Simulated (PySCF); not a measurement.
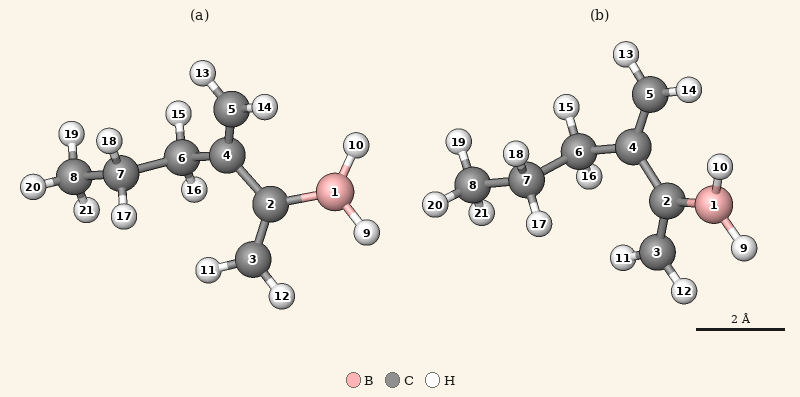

The structure of C$_{7}$H$_{13}$B before (left) and after (right) a relaxation, at one scale.

Style: ball-and-stick. Shown at a tilt.

The start comes from GFN2-xTB. Its atoms were then displaced at random by about 0.01 Å.

All numbers below come from PBE0-D3(BJ)/def2-SVP geometry optimisation, gas phase (PySCF). 

Q: What changed between the two?

A: H10 moves most after the best rigid fit: 1.89 Å. By element the largest moves are H 1.89 Å, B 0.92 Å, C 0.80 Å. Some distances before and after: C8–H20 1.050 → 1.101 Å, B1–H10 1.165 → 1.208 Å, C5–H13 1.051 → 1.093 Å, C3–H12 1.068 → 1.093 Å. Among the angles between lasting bonds that change: B1–C2–C3 119.7° → 114.8°, H20–C8–H21 110.6° → 107.5°, H15–C6–H16 108.7° → 105.7°. Among other motions, groups turn about C2–C4 by about 50°, C4–C6 by about 30°, B1–C2 by about 25°. After 15 geometry steps the energy has fallen by 7.44 kcal/mol.

Run time: the PBE0-D3(BJ)/def2-SVP geometry optimisation behind this (21 atoms in its input) took 1.9 min (wall time) on one thread of AMD EPYC 9R45, with a peak memory of 0.84 GiB. The host was shared with other jobs.
